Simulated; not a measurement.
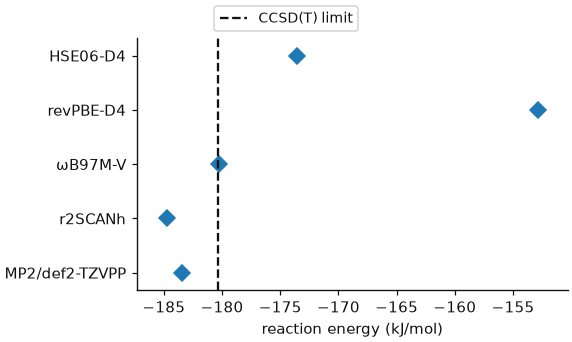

Electronic reaction energy of 2 GaH₂F ([F][GaH2]) → Ga₂H₄F₂ ([F+]1[GaH2-][F+][GaH2-]1) (SMILES in brackets) at several levels (functionals in def2-TZVPP unless a basis is named), isolated molecules at PBE0-D4 triple-zeta geometries, minima by their frequencies, no zero-point or thermal terms. The line is frozen-core CCSD(T) at the basis limit (MP2 extrapolated from triple and quadruple zeta, plus CCSD(T) less MP2 in a smaller set). No dispersion term is added to r2SCANh. The distance of MP2/def2-TZVPP to the limit includes basis error. The limit lies 5.4 kJ/mol from CCSD(T)/def2-TZVPP, so the line itself is uncertain by a part of that.

What do zero-point energy and temperature add?

Answer. Zero-point change 9.3 kJ/mol; at 298.15 K and 1 bar the CCSD(T) limit plus thermal terms gives an enthalpy of reaction of −173.5 and a free energy of −122.6 kJ/mol (harmonic PBE0-D4 modes, ideal gas).

What range do the values span, the line included?

Answer. From −184.8 kJ/mol (r2SCANh) to −152.9 kJ/mol (revPBE-D4).

Known limits of this run: no scalar relativity up to krypton; outer-core shells are correlated without core-valence functions, which makes the correlated values less sure.
